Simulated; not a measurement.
# 1 ML Ni on Rh(111), fcc site, 1 substrate layers: parallel and opposed starts, part 2 of 2

Does 1 ML Ni on Rh(111), fcc site, 1 substrate layers prefer parallel or opposed moments?

Plane-wave spin-polarised DFT; first run at PBEsol; each input names its own settings.

So far: The starting structure; Coarse relaxation; Relaxing the structure; Order 1, typed as ferro +.

## Step 4: Order 1, typed as ferro + (continued)

Level of this step: PBEsol; plane-wave spin-polarised DFT, collinear, PAW, self-consistent single point; PAW set soft_1.

Site moment by atom:

| atom | site moment (μB) |
| --- | --- |
| Rh1 | 0.637 |
| Ni2 | 0.940 |

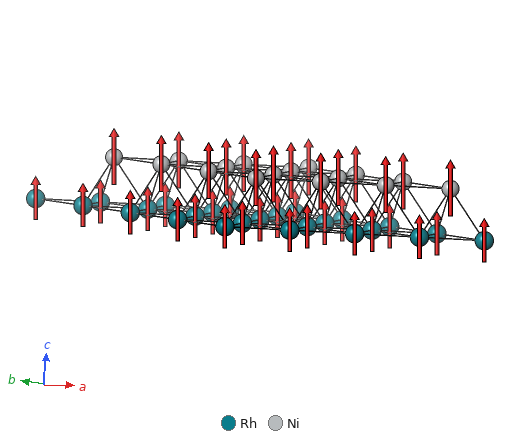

Site moment as arrows, the longest 0.940 μB. Up and down stand for the sign. Arrows give size and sign along the axis of quantisation, drawn up and down the page. 4×4×1 cells are drawn. Some periodic images of atoms are drawn too.

The run ends ferromagnetic, with moments up to 0.940 μB.

## Step 5: Start 2: antiferro q=(0,1/2,0) +−

Wavevectors q are in fractions of the reciprocal vectors of the first cell as typed.

Opposed moments come next; the k mesh has the same density, so that energies compare.

This order needs a doubled cell of 4 atoms.

Contents of input.yaml:

```yaml
crystal:
  lattice:
    - [2.68396507, 2.9e-07, 0.0]
    - [-2.68396558, 4.64876358, 0.0]
    - [0.0, 0.0, 16.065287]
  atoms:
    - { symbol: Rh, position: [0.0, 0.0, 0.43958749] }
    - { symbol: Rh, position: [0.0, 0.5, 0.43958749] }
    - { symbol: Ni, position: [0.66666667, 0.166666665, 0.56041251], spin: 1.0 }
    - { symbol: Ni, position: [0.66666667, 0.666666665, 0.56041251], spin: -1.0 }
magnetization:
  spin_polarized: true
kpoints:
  mp_grid: { grid: [20, 10, 1] }
hamiltonian:
  xc: pbesol
  pseudopotentials: { kind: paw, paw: { folder: soft_1 }, xc_functional: pbe }
scf:
  occupations: { method: fermi_dirac, width: 0.1 }
  lower_state_search: "off"
checkpoint:
  write: ground.run
  compress: false
  write_wavefunctions: false
  write_every: 100000
output:
  write_density: true
  write_potential: true
  elf: true
  volumetric_format: npy
```

Started as:

```sh
> dft run input.yaml --threads 4 --pin off --max-ram 8192MiB --backend cpu --events-out ev --progress --plain --runs-dir out
```

Numbers of over 12 decimals in the logs are rounded to 6 here.

The program printed:

```text
[...]
Crystal: 4 atoms, lattice volume = 200.449 Å³
Basis set: ecut = 420 eV, 3915 PW (Γ)
Bands: 44, of which v1, the nominal top of the filled ones, is band 35 counted from 1 (34 counted from 0)
Symmetry: 2 space group operations
[...]
k-points: 61 of 200 (time reversal used)
[...]
Starting moments: Σ|m| = 2 μB on 2 of 4 sites
Starting magnetic order: antiferromagnet; a translation exchanges its spin sublattices: spin-degenerate at every k-point
[...]
SCF iter   1: F=—  HF=-24289.726505 eV  |F-HF|=—  |Δ(HF+E_count)|=         —  Δρ=8.79e-2 (↑8.79e-2 ↓8.79e-2)  dr2=8.77e1  dr2_m=2.96e0  M=0.000 μB ∫|m|=0.316 μB  β_m=0.30  ethr=3.10e-3  ⟨swp⟩=9.9  Hψ=13508  notcnv=0  defer=18
[...]
SCF iter  22: F=-24283.565304 eV  HF=-24283.565304 eV  |F-HF|=6.77e-10  |Δ(HF+E_count)|=   8.35e-9  Δρ=6.08e-7 (↑6.04e-7 ↓6.08e-7)  dr2=8.39e-10  dr2_m=3.00e-10  M=0.000 μB ∫|m|=0.680 μB  ethr=4.64e-12  ⟨swp⟩=2.1  Hψ=9111  notcnv=0
SCF 1 converged in 22 iterations: F = -24283.565304 eV  dr2 = 8.39e-10
[...]
WARN: The output density's exchange-correlation potential varies sharply where the density is thin. Do not read a vacuum level from v_tot or v_xc, or from such a field of the output density. On a cell that repeats whose density bears no net charge and no dipole along the vacuum's axis use v_es (v_loc + v_h of the components); under efield.dipole_correction with no amplitude use v_es + v_field, which holds any externa [...]
SCF converged after 22 iterations
Magnetization: 0.0000 μB (35.0000 up, 35.0000 down)
Absolute magnetization: 0.6918 μB (∫|ρ↑−ρ↓|, with the PAW one-centre terms)
[...]
Per-site moments (μB) at R_I (Å): [(0.0044921, 1.024550), (-0.0044921, 1.024550), (0.270590, 1.024550), (-0.270590, 1.024550)]
Free energy (F): -24283.565304 eV
[...]
Internal energy: -24283.208729 eV  (E = F + TS)
E sigma→0 (E₀):  -24283.387017 eV
Entropy (-TS):   -0.356575 eV (-89.144 meV/atom)
Fermi energy:    1.120698 eV
[...]
--- Band table (eV; the first three rows and the last of 122) ---
  k-point 0 ↑: bands = [... 31 lower, 0.4103, 0.5780, 0.9125, 1.1441, 1.3776, 1.3983, 2.2100, 2.4249, ... 5 higher]
  k-point 1 ↑: bands = [... 31 lower, 0.4750, 0.5694, 0.8637, 1.1493, 1.1609, 1.3981, 2.1074, 2.5207, ... 5 higher]
  k-point 2 ↑: bands = [... 31 lower, 0.4018, 0.6071, 0.7428, 0.9516, 1.1855, 1.3955, 1.6016, 1.8291, ... 5 higher]
  k-point 60 ↓: bands = [... 31 lower, 0.7087, 0.7788, 0.8005, 1.1341, 1.3081, 3.4324, 3.4901, 5.8433, ... 5 higher]
```

Elapsed: 30 s, on 4 threads of Arm Neoverse V1, shared host; peak memory 1.2 GiB; 2 min of CPU time.

Site moment by atom:

| atom | site moment (μB) |
| --- | --- |
| Rh1 | 0.004 |
| Rh2 | -0.004 |
| Ni3 | 0.271 |
| Ni4 | -0.271 |

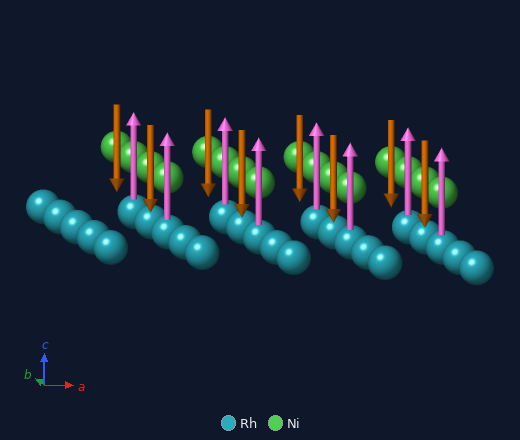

Site moment as arrows, the longest 0.271 μB. Up and down stand for the sign. Arrows give size and sign along the axis of quantisation, drawn up and down the page. The two directions have two colours. 4×2×1 cells are drawn. Some periodic images of atoms are drawn too.

The run ends antiferromagnetic, with moments up to 0.271 μB, 33.9 meV an atom above the first run in free energy.

## Step 6: The states side by side

Lowest of the starts tried; no proof of the ground state. Ranking, by row:

```
             typed order        final state  order kept  energy over the lowest (meV an atom)  energy (meV a magnetic atom)  largest moment (μB)  net moment (μB a cell)  atoms
                 ferro +      ferromagnetic         yes                                     0                             0                 0.94                   1.585      2
antiferro q=(0,1/2,0) +-  antiferromagnetic         yes                                 33.91                         67.83                0.271                       0      4
```

## Step 7: What came out

```yaml
lowest_state_found: ferromagnetic (typed ferro +)
largest_site_moment_in_that_state: 0.940 μB
net_moment_a_cell_in_that_state: 1.59 μB
next_state: antiferromagnetic, 67.8 meV a magnetic atom higher
```

What this shows: Of the runs that finished, the ferromagnetic state from the start «ferro +» lies lowest, with moments up to 0.940 μB, 68 meV a magnetic atom below the next, an antiferromagnetic state. These are free energies at a smearing of 0.1 eV.

To bear in mind: Only free energies at a smearing of 0.1 eV are compared; with states at the Fermi level the differences shift at zero width. Only the starts of this study were tried, which is no proof of the ground state: further patterns and wavevectors are not in the ranking. The self-consistent state leaves out spin–orbit coupling, though moments sit on 4d or 5d atoms. The program's own search for lower states was off in the run that this rests on.

[Logs and program files are shortened in this print: banners, set-up blocks, solver, clock and traceback lines can be left out without a mark of their own.]

[Logs are printed without paths, hosts, clocks, repeated set-up lines and the standing remarks that a program may print on its own settings, such as how far it seeks lower states.]

[Hosts, paths, dates, database ids (printed as entryN), source tags and the programs' standing remarks are cut or masked in the printed files.]

[Where a cell is said to come from a database of computed structures, the database is the Materials Project.]
